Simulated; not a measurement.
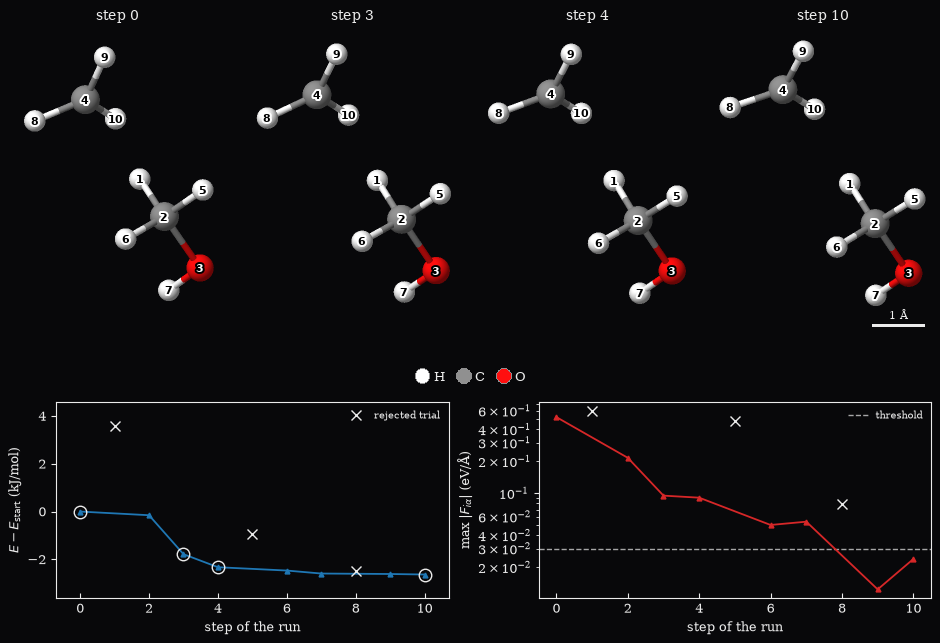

Frames of a relaxation of C₂H₇O (multiplicity 2), marked on the history of the run. Style: ball-and-stick. Shown from a free direction.

The run was meant to prepare an end point of a later path (reaction) calculation, from a guessed geometry; whether the relaxed structure still is that end point isn't judged here.

Theory: UKS B3LYP/def2-SVPD. (collinear spin; force threshold 0.03 eV/Å; at most 50 steps)

Question: Describe the path.

Answer: The largest move after the best rigid fit is that of H8, 0.42 Å. By element the largest moves are H 0.42 Å, C 0.31 Å, O 0.14 Å. Some distances before and after: H1–C2 1.089 → 1.104 Å. The energy falls by 2.63 kJ/mol in 7 accepted moves (10 points after the start). The largest force component goes from 0.52 to 0.024 eV/Å. The line search rejected the trial steps at points 1, 5, 8 of the run, counted from 0. From step 0 to 3: C4 moves most (0.15 Å), energy −1.78 kJ/mol. From step 3 to 4: H8 moves most (0.15 Å), energy −0.54 kJ/mol. From step 4 to 10: H8 moves most (0.17 Å), energy −0.30 kJ/mol.

Limits of the set-up: the start holds two separate molecules, 2.4 Å apart at their closest, whose relative position is a soft coordinate and is computed without a dispersion correction.

Cost: the B3LYP/def2-SVPD relaxation behind this (10 atoms in its input) took 28 s of wall time on 4 threads of Arm Neoverse N1, with a peak memory of 0.24 GiB. Command: `dft run input.yaml --threads 4 --pin off --max-ram 5120MiB --backend cpu --events-out ev --progress --plain --runs-dir out`. The host was shared, and the program was a development build.
